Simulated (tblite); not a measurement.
Geometry relaxation of C₂H₈OSi

The run: geometry relaxation of C₂H₈OSi, SMILES C[SiH](C)O. Method and program: GFN2-xTB geometry optimisation, gas phase (tblite 0.8.0).

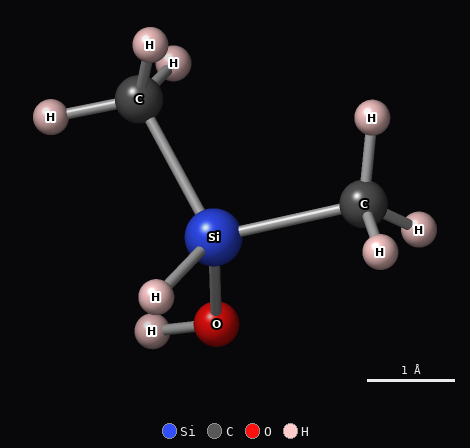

Figure 1. The structure as given in the input (ball-and-stick view, seen at a tilt).

Input:
```
{"job": {"kind": "relax", "xc": "GFN2-xTB", "basis": "xTB"}, "charge": 0, "multiplicity": 1}
Si    -1.303395     0.522181     0.143094
C     -0.480204     1.756261    -0.970561
C     -1.696005    -0.988444    -0.864371
O     -2.803553     1.189903     0.800325
H     -0.432554     0.176404     1.208810
H     -0.123841     2.548596    -0.373267
H     -1.202539     2.133450    -1.651676
H      0.282546     1.307854    -1.467295
H     -2.714894    -1.052393    -0.988765
H     -1.351505    -1.829633    -0.310634
H     -1.212682    -0.952036    -1.769039
H     -2.910242     2.115456     1.092694
```

The first line tells a small driver script what to run in tblite; the rest is the geometry in Å.

Run as:
```bash
OMP_NUM_THREADS=1 python <driver script> task.json out
```

Log:
```
step      E/eV     max force
  0    -385.51508    3.256
  1    -385.91935    1.987
  2    -386.02549    0.544
  3    -386.03984    0.329
  4    -386.07715    0.603
  5    -386.10176    0.524
  6    -386.11472    0.347
  7    -386.11896    0.170
  8    -386.12179    0.193
  9    -386.12449    0.178
 10    -386.12726    0.178
 11    -386.12908    0.113
 12    -386.13039    0.116
 13    -386.13198    0.141
 14    -386.13403    0.149
 15    -386.13602    0.148
 16    -386.13763    0.129
 17    -386.13885    0.099
 18    -386.13980    0.113
 19    -386.14065    0.072
 20    -386.14137    0.066
 21    -386.14201    0.089
 22    -386.14267    0.117
 23    -386.14323    0.094
 24    -386.14364    0.059
 25    -386.14401    0.080
 26    -386.14445    0.085
 27    -386.14491    0.069
 28    -386.14526    0.041
 29    -386.14545    0.034
 30    -386.14562    0.049
 31    -386.14581    0.058
 32    -386.14600    0.041
 33    -386.14617    0.030
 34    -386.14634    0.042
 35    -386.14651    0.057
 36    -386.14665    0.044
 37    -386.14672    0.016
 38    -386.14675    0.015
 39    -386.14677    0.020
 40    -386.14681    0.029
 41    -386.14688    0.030
 42    -386.14694    0.023
 43    -386.14700    0.024
 44    -386.14707    0.028
 45    -386.14716    0.041
 46    -386.14727    0.041
 47    -386.14737    0.029
 48    -386.14744    0.022
 49    -386.14751    0.026
 50    -386.14764    0.043
 51    -386.14787    0.074
 52    -386.14817    0.070
 53    -386.14842    0.097
 54    -386.14860    0.034
 55    -386.14875    0.044
 56    -386.14893    0.064
 57    -386.14929    0.083
 58    -386.14975    0.074
 59    -386.15013    0.044
 60    -386.15035    0.053
 61    -386.15055    0.027
 62    -386.15068    0.028
 63    -386.15084    0.024
 64    -386.15093    0.022
 65    -386.15100    0.018
 66    -386.15105    0.027
 67    -386.15111    0.021
 68    -386.15123    0.023
 69    -386.15143    0.032
 70    -386.15161    0.035
 71    -386.15180    0.041
 72    -386.15196    0.034
 73    -386.15213    0.042
 74    -386.15228    0.026
 75    -386.15238    0.023
 76    -386.15244    0.022
 77    -386.15254    0.025
 78    -386.15263    0.027
 79    -386.15274    0.033
 80    -386.15289    0.041
 81    -386.15318    0.056
 82    -386.15374    0.087
 83    -386.15454    0.108
 84    -386.15483    0.158
 85    -386.15579    0.116
 86    -386.15668    0.052
 87    -386.15716    0.076
 88    -386.15784    0.081
 89    -386.15864    0.084
 90    -386.15961    0.106
 91    -386.16024    0.101
 92    -386.16079    0.088
 93    -386.16109    0.037
 94    -386.16129    0.042
 95    -386.16170    0.041
 96    -386.16197    0.040
 97    -386.16243    0.075
 98    -386.16284    0.063
 99    -386.16311    0.068
100    -386.16344    0.082
101    -386.16398    0.055
102    -386.16473    0.072
103    -386.16513    0.083
104    -386.16534    0.098
105    -386.16600    0.064
106    -386.16637    0.045
107    -386.16690    0.087
108    -386.16712    0.045
109    -386.16735    0.044
110    -386.16792    0.043
111    -386.16804    0.029
112    -386.16814    0.030
113    -386.16826    0.024
114    -386.16833    0.017
115    -386.16838    0.016
116    -386.16842    0.018
117    -386.16845    0.014
118    -386.16847    0.012
119    -386.16850    0.016
120    -386.16852    0.017
121    -386.16854    0.016
122    -386.16856    0.016
123    -386.16858    0.019
124    -386.16860    0.017
125    -386.16863    0.013
126    -386.16866    0.014
127    -386.16869    0.015
128    -386.16873    0.017
129    -386.16878    0.014
130    -386.16882    0.013
131    -386.16884    0.011
132    -386.16885    0.012
133    -386.16887    0.009
134    -386.16889    0.011
135    -386.16890    0.012
136    -386.16891    0.010
137    -386.16892    0.006
```

Trajectory as extended XYZ (Å, eV, eV/Å), 18 of the 29 frames kept, from step=0 to step=137:
```
12
Properties=species:S:1:pos:R:3:forces:R:3 step=0 energy=-385.51508
Si   -1.3034    0.5222    0.1431   -2.6710   1.3580   1.2750
C    -0.4802    1.7563   -0.9706   -1.7580   0.6090   1.1080
C    -1.6960   -0.9884   -0.8644    0.5110   0.2260   1.7980
O    -2.8036    1.1899    0.8003    1.7230  -0.2330  -0.6240
H    -0.4326    0.1764    1.2088    0.5370  -0.1530   0.9330
H    -0.1238    2.5486   -0.3733    0.5470   1.0280   0.3760
H    -1.2025    2.1335   -1.6517   -0.3970   0.4490  -0.7160
H     0.2825    1.3079   -1.4673    2.1600  -0.9850  -1.4690
H    -2.7149   -1.0524   -0.9888   -2.1480  -0.3820  -0.4250
H    -1.3515   -1.8296   -0.3106    0.1140  -0.8240   0.1930
H    -1.2127   -0.9520   -1.7690    0.9650  -0.0680  -2.0570
H    -2.9102    2.1155    1.0927    0.4160  -1.0260  -0.3920
12
Properties=species:S:1:pos:R:3:forces:R:3 step=10 energy=-386.12726
Si   -1.3392    0.5447    0.1905    0.1310   0.0190   0.1180
C    -0.4930    1.8057   -0.9487    0.0840   0.0350  -0.0730
C    -1.7335   -1.0037   -0.8244   -0.0300  -0.0340  -0.0650
O    -2.7482    1.1231    0.7721   -0.1100   0.0320  -0.0070
H    -0.4483    0.2201    1.3192   -0.0380   0.0500  -0.0340
H    -0.0767    2.6569   -0.4187   -0.0090  -0.0070   0.0700
H    -1.1825    2.1966   -1.6913   -0.0430  -0.0010  -0.0320
H     0.3229    1.3324   -1.4859    0.0320   0.0470  -0.0080
H    -2.7932   -1.1227   -1.0206   -0.0440   0.0540   0.0420
H    -1.3941   -1.9020   -0.3218    0.0090  -0.0410   0.0130
H    -1.2259   -0.9517   -1.7826   -0.0050  -0.0860  -0.0320
H    -2.8372    2.0280    1.0614    0.0220  -0.0680   0.0080
12
Properties=species:S:1:pos:R:3:forces:R:3 step=15 energy=-386.13602
Si   -1.3233    0.5447    0.1819   -0.0600  -0.0370  -0.0660
C    -0.4772    1.8185   -0.9570   -0.0600  -0.0520   0.0680
C    -1.7362   -1.0143   -0.8266    0.0060   0.0390   0.0370
O    -2.7551    1.1029    0.7500    0.1060   0.0100  -0.1030
H    -0.4629    0.2537    1.3339    0.0600  -0.0110   0.0170
H    -0.0791    2.6672   -0.4057   -0.0300  -0.0250  -0.0240
H    -1.1847    2.2003   -1.6911    0.0850   0.0060   0.0010
H     0.3498    1.3630   -1.4941   -0.0340   0.0640   0.0040
H    -2.8059   -1.0997   -0.9961    0.0460   0.0090   0.0020
H    -1.4113   -1.9199   -0.3213   -0.0230   0.0580  -0.0040
H    -1.2408   -0.9875   -1.7942   -0.0540  -0.0370   0.0350
H    -2.8221    1.9987    1.0696   -0.0420  -0.0240   0.0320
12
Properties=species:S:1:pos:R:3:forces:R:3 step=25 energy=-386.14401
Si   -1.3035    0.5404    0.1622   -0.0020   0.0120   0.0290
C    -0.4662    1.8286   -0.9588    0.0030  -0.0110   0.0120
C    -1.7446   -1.0216   -0.8194   -0.0120   0.0170   0.0010
O    -2.7479    1.0994    0.6839   -0.0160  -0.0030   0.0230
H    -0.4427    0.2659    1.3274   -0.0300  -0.0020  -0.0740
H    -0.0986    2.6761   -0.3861    0.0190   0.0000  -0.0280
H    -1.1664    2.2120   -1.6973    0.0290  -0.0040  -0.0090
H     0.3766    1.4026   -1.4942   -0.0050   0.0440   0.0220
H    -2.8174   -1.0823   -0.9730   -0.0020  -0.0100   0.0090
H    -1.4360   -1.9217   -0.2977    0.0010   0.0050  -0.0140
H    -1.2691   -1.0256   -1.7959    0.0090  -0.0300   0.0260
H    -2.8330    1.9538    1.0982    0.0060  -0.0200   0.0030
12
Properties=species:S:1:pos:R:3:forces:R:3 step=35 energy=-386.14651
Si   -1.3102    0.5468    0.1446    0.0400   0.0140   0.0370
C    -0.4594    1.8418   -0.9603    0.0070  -0.0030  -0.0160
C    -1.7542   -1.0260   -0.8167   -0.0040   0.0150  -0.0060
O    -2.7538    1.0922    0.6818    0.0010   0.0150   0.0110
H    -0.4355    0.2583    1.2941   -0.0210   0.0130  -0.0220
H    -0.1017    2.6927   -0.3857   -0.0220  -0.0130   0.0020
H    -1.1415    2.2217   -1.7166   -0.0040   0.0070  -0.0060
H     0.3974    1.4234   -1.4787   -0.0010  -0.0060   0.0180
H    -2.8270   -1.0875   -0.9684    0.0000  -0.0110  -0.0070
H    -1.4465   -1.9160   -0.2774   -0.0100  -0.0010  -0.0050
H    -1.2754   -1.0529   -1.7904    0.0020  -0.0090   0.0010
H    -2.8411    1.9331    1.1229    0.0120  -0.0220  -0.0060
12
Properties=species:S:1:pos:R:3:forces:R:3 step=40 energy=-386.14681
Si   -1.3075    0.5482    0.1421   -0.0220  -0.0040  -0.0190
C    -0.4586    1.8440   -0.9629   -0.0080  -0.0040   0.0050
C    -1.7562   -1.0259   -0.8174    0.0030   0.0010   0.0070
O    -2.7517    1.0904    0.6813    0.0050  -0.0130  -0.0060
H    -0.4356    0.2619    1.2907    0.0120   0.0010   0.0090
H    -0.1084    2.6945   -0.3839   -0.0060   0.0050   0.0010
H    -1.1365    2.2245   -1.7228    0.0000  -0.0120  -0.0040
H     0.4030    1.4269   -1.4734    0.0070   0.0000   0.0000
H    -2.8291   -1.0878   -0.9689    0.0040   0.0050  -0.0060
H    -1.4516   -1.9147   -0.2737   -0.0060   0.0010  -0.0050
H    -1.2773   -1.0611   -1.7909    0.0030   0.0060   0.0070
H    -2.8395    1.9267    1.1291    0.0070   0.0130   0.0110
12
Properties=species:S:1:pos:R:3:forces:R:3 step=50 energy=-386.14764
Si   -1.3102    0.5469    0.1387   -0.0190  -0.0040  -0.0280
C    -0.4623    1.8431   -0.9660   -0.0130  -0.0030   0.0020
C    -1.7613   -1.0272   -0.8195    0.0050   0.0120   0.0070
O    -2.7498    1.0929    0.6881    0.0300  -0.0290  -0.0090
H    -0.4242    0.2719    1.2790    0.0040  -0.0220   0.0220
H    -0.1461    2.7061   -0.3860    0.0030   0.0140  -0.0160
H    -1.1247    2.2007   -1.7498   -0.0140  -0.0060   0.0030
H     0.4206    1.4375   -1.4480    0.0170  -0.0030   0.0050
H    -2.8316   -1.0784   -0.9917   -0.0020   0.0070   0.0060
H    -1.4754   -1.9178   -0.2683   -0.0080   0.0150  -0.0130
H    -1.2662   -1.0672   -1.7846    0.0120  -0.0090   0.0060
H    -2.8177    1.9190    1.1573   -0.0160   0.0270   0.0150
12
Properties=species:S:1:pos:R:3:forces:R:3 step=60 energy=-386.15035
Si   -1.2976    0.5445    0.1454   -0.0210   0.0000  -0.0120
C    -0.4720    1.8411   -0.9755    0.0100   0.0150  -0.0190
C    -1.7680   -1.0130   -0.8287   -0.0020  -0.0130  -0.0010
O    -2.7237    1.0922    0.7261    0.0060   0.0030   0.0110
H    -0.4053    0.2381    1.2728    0.0250   0.0090   0.0040
H    -0.2569    2.7617   -0.4362   -0.0040  -0.0440  -0.0300
H    -1.1116    2.0971   -1.8179    0.0260   0.0020   0.0340
H     0.4672    1.4745   -1.3802   -0.0330   0.0250   0.0210
H    -2.8287   -1.0168   -1.0621    0.0310   0.0070  -0.0040
H    -1.5563   -1.9108   -0.2558   -0.0160   0.0100  -0.0130
H    -1.2168   -1.0846   -1.7618   -0.0150  -0.0050   0.0210
H    -2.7792    1.9037    1.2233   -0.0060  -0.0110  -0.0130
12
Properties=species:S:1:pos:R:3:forces:R:3 step=65 energy=-386.15100
Si   -1.2937    0.5437    0.1424    0.0080  -0.0090   0.0050
C    -0.4773    1.8421   -0.9825    0.0030   0.0050   0.0030
C    -1.7752   -1.0092   -0.8320   -0.0020  -0.0040  -0.0020
O    -2.7112    1.0889    0.7449   -0.0030  -0.0020   0.0100
H    -0.3859    0.2338    1.2577    0.0150   0.0080  -0.0060
H    -0.3245    2.7846   -0.4629   -0.0010  -0.0020   0.0000
H    -1.0875    2.0475   -1.8582    0.0010   0.0070   0.0070
H     0.4934    1.5071   -1.3331   -0.0040  -0.0030  -0.0060
H    -2.8261   -0.9842   -1.1028    0.0020   0.0040  -0.0010
H    -1.6098   -1.9071   -0.2452   -0.0150   0.0020  -0.0040
H    -1.1964   -1.1050   -1.7453    0.0070  -0.0060   0.0060
H    -2.7548    1.8855    1.2664   -0.0110   0.0000  -0.0120
12
Properties=species:S:1:pos:R:3:forces:R:3 step=75 energy=-386.15238
Si   -1.2803    0.5390    0.1481   -0.0060  -0.0060   0.0050
C    -0.4829    1.8441   -0.9829   -0.0020  -0.0040  -0.0020
C    -1.7787   -1.0052   -0.8315    0.0020  -0.0070   0.0000
O    -2.6956    1.0624    0.7736   -0.0080   0.0010  -0.0100
H    -0.3472    0.2372    1.2441    0.0010  -0.0080   0.0020
H    -0.3551    2.7956   -0.4729    0.0030  -0.0090  -0.0070
H    -1.0855    2.0255   -1.8688   -0.0130   0.0170   0.0060
H     0.4976    1.5232   -1.3198   -0.0010   0.0080   0.0020
H    -2.8178   -0.9416   -1.1402    0.0170   0.0000  -0.0130
H    -1.6711   -1.9062   -0.2359   -0.0040   0.0130   0.0050
H    -1.1691   -1.1268   -1.7215   -0.0020  -0.0130   0.0060
H    -2.7634    1.8806    1.2571    0.0130   0.0080   0.0060
12
Properties=species:S:1:pos:R:3:forces:R:3 step=80 energy=-386.15289
Si   -1.2757    0.5357    0.1517    0.0160   0.0080  -0.0150
C    -0.4891    1.8436   -0.9841    0.0110   0.0220   0.0070
C    -1.7781   -1.0040   -0.8311   -0.0020  -0.0070  -0.0110
O    -2.6895    1.0535    0.7849    0.0010   0.0210   0.0030
H    -0.3299    0.2331    1.2377   -0.0200  -0.0040  -0.0040
H    -0.3665    2.7967   -0.4762   -0.0120   0.0060   0.0100
H    -1.0938    2.0222   -1.8700    0.0190  -0.0060   0.0190
H     0.4968    1.5322   -1.3152   -0.0310  -0.0060  -0.0260
H    -2.8066   -0.9205   -1.1675   -0.0120  -0.0110   0.0040
H    -1.7022   -1.9012   -0.2260   -0.0140  -0.0070   0.0030
H    -1.1536   -1.1450   -1.7070    0.0330  -0.0080   0.0070
H    -2.7608    1.8812    1.2520    0.0120  -0.0060   0.0040
12
Properties=species:S:1:pos:R:3:forces:R:3 step=90 energy=-386.15961
Si   -1.2589    0.5215    0.1340   -0.0040   0.0100   0.0260
C    -0.5238    1.8728   -0.9829    0.0160  -0.0360   0.0010
C    -1.7752   -1.0237   -0.8299   -0.0070  -0.0650  -0.0450
O    -2.6482    1.0408    0.8165   -0.0390   0.0170   0.0240
H    -0.2863    0.1981    1.1877    0.0180   0.0040   0.0160
H    -0.3884    2.8047   -0.4406   -0.0190   0.0150  -0.0070
H    -1.1609    2.0760   -1.8389   -0.0090   0.0250   0.0000
H     0.4483    1.5813   -1.3623    0.0420  -0.0130  -0.0440
H    -2.7206   -0.8644   -1.3449    0.0800  -0.0270   0.0310
H    -1.9034   -1.8718   -0.1602   -0.0090   0.0750  -0.0740
H    -1.0292   -1.2995   -1.5720   -0.0600   0.0130   0.0600
H    -2.7021    1.8918    1.2427   -0.0080  -0.0180   0.0110
12
Properties=species:S:1:pos:R:3:forces:R:3 step=100 energy=-386.16344
Si   -1.2512    0.5152    0.1401    0.0240  -0.0150   0.0030
C    -0.5461    1.8760   -0.9863   -0.0030   0.0070   0.0030
C    -1.7637   -1.0279   -0.8295   -0.0240  -0.0210   0.0090
O    -2.6231    1.0289    0.8626   -0.0190  -0.0630  -0.0490
H    -0.2590    0.1850    1.1712    0.0340   0.0040   0.0300
H    -0.3734    2.7913   -0.4267    0.0050   0.0270   0.0030
H    -1.2317    2.1131   -1.7944   -0.0160   0.0170  -0.0310
H     0.4001    1.5940   -1.4349   -0.0100  -0.0480   0.0090
H    -2.6129   -0.8274   -1.4761    0.0150   0.0050  -0.0140
H    -2.0497   -1.8332   -0.1597   -0.0030   0.0320   0.0070
H    -0.9491   -1.3917   -1.4468    0.0060   0.0030  -0.0200
H    -2.6890    1.9043    1.2298   -0.0100   0.0500   0.0490
12
Properties=species:S:1:pos:R:3:forces:R:3 step=105 energy=-386.16600
Si   -1.2383    0.5135    0.1427   -0.0240   0.0330   0.0050
C    -0.5562    1.8764   -0.9961   -0.0160  -0.0200   0.0210
C    -1.7635   -1.0222   -0.8314    0.0540   0.0330  -0.0090
O    -2.6148    1.0164    0.8670    0.0120  -0.0040   0.0030
H    -0.2308    0.1952    1.1666   -0.0140   0.0020  -0.0050
H    -0.4032    2.7979   -0.4413    0.0230   0.0360  -0.0190
H    -1.2442    2.0937   -1.8087    0.0090   0.0120  -0.0050
H     0.3959    1.6022   -1.4372   -0.0110  -0.0160   0.0020
H    -2.5472   -0.7893   -1.5450   -0.0260   0.0000  -0.0060
H    -2.1407   -1.7898   -0.1653   -0.0140  -0.0270   0.0030
H    -0.9270   -1.4391   -1.3833   -0.0030  -0.0180   0.0120
H    -2.6787    1.8728    1.2813    0.0100  -0.0320  -0.0030
12
Properties=species:S:1:pos:R:3:forces:R:3 step=115 energy=-386.16838
Si   -1.2408    0.5213    0.1388    0.0010   0.0050   0.0020
C    -0.5696    1.8882   -1.0016   -0.0070  -0.0050  -0.0050
C    -1.7503   -1.0237   -0.8296    0.0090   0.0050   0.0020
O    -2.6190    0.9990    0.8746    0.0010   0.0010  -0.0070
H    -0.2271    0.2099    1.1580    0.0010   0.0020   0.0040
H    -0.3300    2.7905   -0.4441    0.0020  -0.0160  -0.0040
H    -1.2953    2.1602   -1.7641    0.0090   0.0000   0.0010
H     0.3355    1.5734   -1.5102   -0.0070   0.0030   0.0000
H    -2.4445   -0.7843   -1.6295   -0.0110   0.0040   0.0030
H    -2.2362   -1.7415   -0.1766    0.0020   0.0020  -0.0090
H    -0.8887   -1.5100   -1.2754    0.0060  -0.0010   0.0030
H    -2.6828    1.8448    1.3088   -0.0060   0.0000   0.0090
12
Properties=species:S:1:pos:R:3:forces:R:3 step=125 energy=-386.16863
Si   -1.2439    0.5241    0.1405    0.0020  -0.0060   0.0010
C    -0.5712    1.8853   -1.0048    0.0030  -0.0010   0.0030
C    -1.7454   -1.0226   -0.8291    0.0000   0.0090   0.0080
O    -2.6253    1.0014    0.8704    0.0000   0.0030  -0.0010
H    -0.2323    0.2181    1.1637   -0.0030   0.0020   0.0020
H    -0.3073    2.7778   -0.4435    0.0060   0.0100  -0.0060
H    -1.3033    2.1756   -1.7536   -0.0060  -0.0010   0.0000
H     0.3201    1.5600   -1.5306    0.0020  -0.0040   0.0020
H    -2.4308   -0.7820   -1.6360   -0.0070  -0.0020  -0.0060
H    -2.2400   -1.7386   -0.1814   -0.0070  -0.0050   0.0050
H    -0.8800   -1.5121   -1.2636    0.0090   0.0030  -0.0070
H    -2.6895    1.8407    1.3174    0.0000  -0.0090  -0.0010
12
Properties=species:S:1:pos:R:3:forces:R:3 step=130 energy=-386.16882
Si   -1.2480    0.5266    0.1452   -0.0010   0.0080  -0.0030
C    -0.5676    1.8808   -1.0046   -0.0020  -0.0020  -0.0010
C    -1.7434   -1.0195   -0.8281    0.0000   0.0030  -0.0060
O    -2.6337    1.0058    0.8651   -0.0030  -0.0090  -0.0040
H    -0.2433    0.2224    1.1748    0.0050   0.0000   0.0060
H    -0.2936    2.7756   -0.4516    0.0010  -0.0050   0.0020
H    -1.2995    2.1724   -1.7534   -0.0010  -0.0030   0.0040
H     0.3188    1.5431   -1.5307    0.0070   0.0030  -0.0040
H    -2.4470   -0.7795   -1.6195   -0.0110  -0.0050  -0.0050
H    -2.2149   -1.7521   -0.1815    0.0020   0.0050   0.0040
H    -0.8784   -1.4886   -1.2860    0.0030   0.0000   0.0030
H    -2.6984    1.8406    1.3196    0.0000   0.0040   0.0040
12
Properties=species:S:1:pos:R:3:forces:R:3 step=137 energy=-386.16892
Si   -1.2499    0.5280    0.1431    0.0000   0.0000   0.0000
C    -0.5624    1.8805   -1.0044   -0.0020   0.0000   0.0030
C    -1.7449   -1.0195   -0.8282   -0.0030  -0.0030  -0.0040
O    -2.6390    1.0079    0.8562    0.0030   0.0040   0.0010
H    -0.2503    0.2238    1.1782    0.0020   0.0010   0.0010
H    -0.2875    2.7735   -0.4491    0.0000   0.0010   0.0030
H    -1.2932    2.1749   -1.7532    0.0010  -0.0010  -0.0020
H     0.3246    1.5427   -1.5296    0.0000  -0.0020  -0.0020
H    -2.4675   -0.7866   -1.6049    0.0030  -0.0030   0.0020
H    -2.1945   -1.7595   -0.1742   -0.0010   0.0040   0.0010
H    -0.8829   -1.4772   -1.3029    0.0000   0.0020  -0.0020
H    -2.7013    1.8391    1.3182   -0.0030  -0.0020   0.0000
```

Summary:

- outcome: converged
- total energy: −386.1689 eV
- hardware: 1 CPU thread, shared host
- wall time: 1.4 s
- peak memory: 0.17 GiB

Hardware: one thread of Arm Neoverse V1. The machine was shared with other jobs.
